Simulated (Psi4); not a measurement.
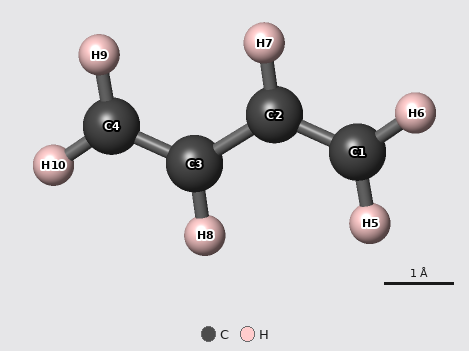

**Figure 1.** The structure (ball-and-stick view, seen at a tilt; atoms are numbered from 1 in the order of the input). Bond lengths as drawn: C–C 1.33 to 1.45 Å and C–H 1.08 to 1.09 Å.

**C4H6: energy and gradient calculation**

C4H6, computed with HF/6-31G*, RHF (Psi4 1.11).

The geometry comes from this level: PBE0-D4/def2-TZVP.

### The input (run.py)
```python
import psi4

psi4.set_memory(1600000000)
psi4.set_num_threads(1)
psi4.core.set_output_file('c4h6.out', False)

mol = psi4.geometry("""
0 1
C     -1.238700     0.817200    -1.071400
C     -0.552400     0.453400     0.010700
C      0.569100    -0.463500    -0.010200
C      1.255300    -0.827500     1.072000
H     -0.984700     0.433100    -2.054200
H     -2.072000     1.506400    -1.011400
H     -0.830800     0.855200     0.982800
H      0.847600    -0.865200    -0.982300
H      1.001000    -0.443600     2.054900
H      2.088600    -1.516600     1.012000
symmetry c1
""")

psi4.set_options({
    'basis': '6-31G*',
    'reference': 'rhf',
    'scf_type': 'df',
    'guess': 'core',
})

e_tot = psi4.gradient('scf', molecule=mol)
print('gradient / Eh bohr^-1')
print(e_tot.np.round(6))
for k, v in sorted(psi4.core.scalar_variables().items()):
    print(f'{k:45s} {v:18.10f}')
```

Launch command:
```bash
python run.py
```

### The program's output
```
gradient() will perform analytic gradient computation.

   => Loading Basis Set <=

    Name: 6-31G*
    Role: ORBITAL
    Keyword: BASIS

         ---------------------------------------------------------
                                   SCF
                              RHF Reference
                        1 Threads,   1525 MiB Core
         ---------------------------------------------------------

  ==> Geometry <==

    Molecular point group: c1
    Full point group: C1

    Geometry (in Angstrom), charge = 0, multiplicity = 1:

       Center              X                  Y                   Z               Mass
    ------------   -----------------  -----------------  -----------------  -----------------
         C           -1.247020338197     0.822301864721    -1.071677797082    12.000000000000
         C           -0.560720338197     0.458501864721     0.010422202918    12.000000000000
         C            0.560779661803    -0.458398135279    -0.010477797082    12.000000000000
         C            1.246979661803    -0.822398135279     1.071722202918    12.000000000000
         H           -0.993020338197     0.438201864721    -2.054477797082     1.007825032230
         H           -2.080320338197     1.511501864721    -1.011677797082     1.007825032230
         H           -0.839120338197     0.860301864721     0.982522202918     1.007825032230
         H            0.839279661803    -0.860098135279    -0.982577797082     1.007825032230
         H            0.992679661803    -0.438498135279     2.054622202918     1.007825032230
         H            2.080279661803    -1.511498135279     1.011722202918     1.007825032230

  Running in c1 symmetry.

  Rotational constants: A =      1.41649  B =      0.14926  C =      0.13503 [cm^-1]
  Rotational constants: A =  42465.25582  B =   4474.81356  C =   4048.22801 [MHz]
  Nuclear repulsion =  104.141005028576870

  Charge       = 0
  Multiplicity = 1
  Electrons    = 30
  Nalpha       = 15
  Nbeta        = 15

  ==> Algorithm <==

  SCF Algorithm Type is DF.
  DIIS enabled.
  MOM disabled.
  Fractional occupation disabled.
  Guess Type is CORE.
  Energy threshold   = 1.00e-08
  Density threshold  = 1.00e-08
  Integral threshold = 1.00e-12

  ==> Primary Basis <==

  Basis Set: 6-31G*
    Blend: 6-31G*
    Number of shells: 36
    Number of basis functions: 72
    Number of Cartesian functions: 72
    Spherical Harmonics?: false
    Max angular momentum: 2

   => Loading Basis Set <=

    Name: (6-31G* AUX)
    Role: JKFIT
    Keyword: DF_BASIS_SCF

  ==> Integral Setup <==

  DFHelper Memory: AOs need 0.021 GiB; user supplied 1.118 GiB.
  SCF_SUBTYPE=INCORE selected. In-core MEM_DF algorithm will be used.
  Using in-core AOs.

  ==> MemDFJK: Density-Fitted J/K Matrices <==

    J tasked:                   Yes
    K tasked:                   Yes
    wK tasked:                   No
    Memory [MiB]:              1144
    Algorithm:                 Core
    Schwarz Cutoff:           1E-12
    Mask sparsity (%):       0.7716
    Fitting Condition:        1E-10

   => Auxiliary Basis Set <=

  Basis Set: (6-31G* AUX)
    Blend: CC-PVDZ-JKFIT
    Number of shells: 150
    Number of basis functions: 474
    Number of Cartesian functions: 474
    Spherical Harmonics?: false
    Max angular momentum: 3

  Minimum eigenvalue in the overlap matrix is 3.4522357308E-03.
  Reciprocal condition number of the overlap matrix is 5.0382630978E-04.
    Using symmetric orthogonalization.

  ==> Pre-Iterations <==

  SCF Guess: Core (One-Electron) Hamiltonian.

   -------------------------------------------------------
    Irrep   Nso     Nmo     Nalpha   Nbeta   Ndocc  Nsocc
   -------------------------------------------------------
     A         72      72      15      15      15       0
   -------------------------------------------------------
    Total      72      72      15      15      15       0
   -------------------------------------------------------

  ==> Iterations <==

                           Total Energy        Delta E     RMS |[F,P]|

   @DF-RHF iter   1:  -121.33736248492869   -1.21337e+02   8.44914e-02 DIIS/ADIIS
   @DF-RHF iter   2:  -129.15742462484170   -7.82006e+00   5.13220e-02 DIIS/ADIIS
   @DF-RHF iter   3:  -152.23095353616895   -2.30735e+01   2.94417e-02 DIIS/ADIIS
   @DF-RHF iter   4:  -154.78764567043561   -2.55669e+00   6.14835e-03 DIIS/ADIIS
   @DF-RHF iter   5:  -154.88654237859524   -9.88967e-02   3.08439e-03 DIIS/ADIIS
   @DF-RHF iter   6:  -154.91701721037461   -3.04748e-02   4.62997e-04 DIIS/ADIIS
   @DF-RHF iter   7:  -154.91845607100345   -1.43886e-03   2.21028e-04 DIIS/ADIIS
   @DF-RHF iter   8:  -154.91865095298601   -1.94882e-04   6.88665e-05 DIIS
   @DF-RHF iter   9:  -154.91868100398034   -3.00510e-05   2.02658e-05 DIIS
   @DF-RHF iter  10:  -154.91868388106693   -2.87709e-06   4.43373e-06 DIIS
   @DF-RHF iter  11:  -154.91868403422316   -1.53156e-07   1.38072e-06 DIIS
   @DF-RHF iter  12:  -154.91868404304856   -8.82540e-09   4.53782e-07 DIIS
   @DF-RHF iter  13:  -154.91868404409161   -1.04305e-09   1.88039e-07 DIIS
   @DF-RHF iter  14:  -154.91868404429903   -2.07422e-10   5.34999e-08 DIIS
   @DF-RHF iter  15:  -154.91868404432330   -2.42721e-11   1.11998e-08 DIIS
   @DF-RHF iter  16:  -154.91868404432424   -9.37916e-13   1.81094e-09 DIIS
  Energy and wave function converged.

  ==> Post-Iterations <==

    Orbital Energies [Eh]
    ---------------------

    Doubly Occupied:

       1A    -11.235310     2A    -11.234478     3A    -11.226630
       4A    -11.226613     5A     -1.089342     6A     -0.996526
       7A     -0.822340     8A     -0.749703     9A     -0.640497
      10A     -0.630934    11A     -0.553170    12A     -0.539562
      13A     -0.489669    14A     -0.440659    15A     -0.317772

    Virtual:

      16A      0.129342    17A      0.260397    18A      0.261391
      19A      0.269518    20A      0.276218    21A      0.331172
      22A      0.350535    23A      0.360883    24A      0.492154
      25A      0.496983    26A      0.581800    27A      0.679793
      28A      0.707944    29A      0.754783    30A      0.799532
      31A      0.816897    32A      0.849274    33A      0.908840
      34A      0.912843    35A      0.920842    36A      0.951985
      37A      1.117187    38A      1.123327    39A      1.129747
      40A      1.170668    41A      1.204885    42A      1.220673
      43A      1.222784    44A      1.308037    45A      1.360358
      46A      1.373903    47A      1.588431    48A      1.606415
      49A      1.613211    50A      1.705998    51A      1.823071
      52A      1.945208    53A      2.067617    54A      2.129175
      55A      2.197755    56A      2.267196    57A      2.382594
      58A      2.422380    59A      2.451118    60A      2.497379
      61A      2.662226    62A      2.750552    63A      2.750870
      64A      2.825297    65A      2.962126    66A      3.099783
      67A      3.303396    68A      3.377911    69A      4.521195
      70A      4.553189    71A      4.635735    72A      4.872101

    Final Occupation by Irrep:
              A
    DOCC [    15 ]
    NA   [    15 ]
    NB   [    15 ]

  @DF-RHF Final Energy:  -154.91868404432424

   => Energetics <=

    Nuclear Repulsion Energy =            104.1410050285768705
    One-Electron Energy =                -413.7329652257174075
    Two-Electron Energy =                 154.6732761528163280
    Total Energy =                       -154.9186840443242374

Computation Completed

Properties will be evaluated at   0.000000,   0.000000,   0.000000 [a0]

Properties computed using the SCF density matrix

 Multipole Moments:

 ------------------------------------------------------------------------------------
     Multipole            Electronic (a.u.)      Nuclear  (a.u.)        Total (a.u.)
 ------------------------------------------------------------------------------------

 L = 1.  Multiply by 2.5417464519 to convert [e a0] to [Debye]
 Dipole X            :          0.0001874           -0.0002081           -0.0000207
 Dipole Y            :          0.0000516           -0.0000833           -0.0000317
 Dipole Z            :         -0.0001553            0.0001249           -0.0000304
 Magnitude           :                                                    0.0000485

 ------------------------------------------------------------------------------------

	total time  =          1 seconds =       0.02 minutes

         ------------------------------------------------------------
                                   SCF GRAD
         ------------------------------------------------------------

  ==> Geometry <==

    Molecular point group: c1
    Full point group: C1

    Geometry (in Angstrom), charge = 0, multiplicity = 1:

       Center              X                  Y                   Z               Mass
    ------------   -----------------  -----------------  -----------------  -----------------
         C           -1.247020338197     0.822301864721    -1.071677797082    12.000000000000
         C           -0.560720338197     0.458501864721     0.010422202918    12.000000000000
         C            0.560779661803    -0.458398135279    -0.010477797082    12.000000000000
         C            1.246979661803    -0.822398135279     1.071722202918    12.000000000000
         H           -0.993020338197     0.438201864721    -2.054477797082     1.007825032230
         H           -2.080320338197     1.511501864721    -1.011677797082     1.007825032230
         H           -0.839120338197     0.860301864721     0.982522202918     1.007825032230
         H            0.839279661803    -0.860098135279    -0.982577797082     1.007825032230
         H            0.992679661803    -0.438498135279     2.054622202918     1.007825032230
         H            2.080279661803    -1.511498135279     1.011722202918     1.007825032230

  Nuclear repulsion =  104.141005028576870

  ==> Basis Set <==

  Basis Set: 6-31G*
    Blend: 6-31G*
    Number of shells: 36
    Number of basis functions: 72
    Number of Cartesian functions: 72
    Spherical Harmonics?: false
    Max angular momentum: 2

  ==> DFJKGrad: Density-Fitted SCF Gradients <==

    Gradient:                    1
    J tasked:                  Yes
    K tasked:                  Yes
    wK tasked:                  No
    Integrals threads:           1
    Memory [MiB]:             1144
    Schwarz Cutoff:          1E-12
    Fitting Condition:       1E-10

   => Auxiliary Basis Set <=

  Basis Set: (6-31G* AUX)
    Blend: CC-PVDZ-JKFIT
    Number of shells: 150
    Number of basis functions: 474
    Number of Cartesian functions: 474
    Spherical Harmonics?: false
    Max angular momentum: 3

  -Total Gradient:
     Atom            X                  Y                   Z
    ------   -----------------  -----------------  -----------------
       1       -0.003069922389     0.001660249953    -0.004782185335
       2        0.017142313745    -0.013403431216     0.003045736610
       3       -0.017192329282     0.013439553316    -0.003139991410
       4        0.003182972582    -0.001743335018     0.004810657370
       5        0.002260723604    -0.002867975962    -0.005626632506
       6       -0.004962979883     0.004187470129     0.000845691713
       7       -0.001404983775     0.002346143298     0.006697845822
       8        0.001399823401    -0.002347397353    -0.006690205589
       9       -0.002287583421     0.002884970580     0.005684917464
      10        0.004931965417    -0.004156247728    -0.000845834138

	total time  =          0 seconds =       0.00 minutes
```

### Standard output
```
gradient / Eh bohr^-1
[[-0.00307   0.00166  -0.004782]
 [ 0.017142 -0.013403  0.003046]
 [-0.017192  0.01344  -0.00314 ]
 [ 0.003183 -0.001743  0.004811]
 [ 0.002261 -0.002868 -0.005627]
 [-0.004963  0.004187  0.000846]
 [-0.001405  0.002346  0.006698]
 [ 0.0014   -0.002347 -0.00669 ]
 [-0.002288  0.002885  0.005685]
 [ 0.004932 -0.004156 -0.000846]]
CURRENT ENERGY                                   -154.9186840443
CURRENT REFERENCE ENERGY                         -154.9186840443
DD SOLVATION ENERGY                                 0.0000000000
HF KINETIC ENERGY                                 154.7075694173
HF POTENTIAL ENERGY                              -309.6262534616
HF TOTAL ENERGY                                  -154.9186840443
HF VIRIAL RATIO                                     2.0013646044
NUCLEAR REPULSION ENERGY                          104.1410050286
ONE-ELECTRON ENERGY                              -413.7329652257
PCM POLARIZATION ENERGY                             0.0000000000
PE ENERGY                                           0.0000000000
SCF ITERATION ENERGY                             -154.9186840443
SCF ITERATIONS                                     16.0000000000
SCF TOTAL ENERGY                                 -154.9186840443
TWO-ELECTRON ENERGY                               154.6732761528
```

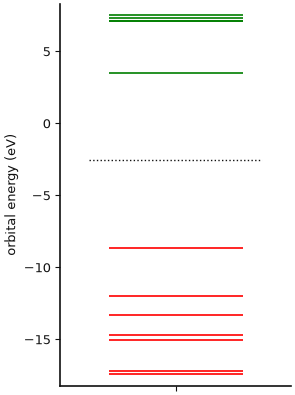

**Figure 2.** Orbital energies near the frontier; the dotted line parts filled from empty levels, and levels within 0.02 eV of each other stand side by side. Highest filled −8.65 eV, lowest empty 3.52 eV, 12.17 eV apart.

### Summary

| quantity | value |
| --- | --- |
| outcome | converged |
| total energy | −154.918684 hartree |
| basis functions | 72 |
| largest force | 1.134 eV/Å |
| HOMO | −8.65 eV |
| LUMO | 3.52 eV |
| dipole moment | 0.00 D |
| hardware | 1 thread of Intel Xeon @ 2.50GHz (Skylake/Cascade Lake), 16 GiB of memory available, shared host |
| wall time | 2.9 s |
| peak memory | 0.22 GiB |
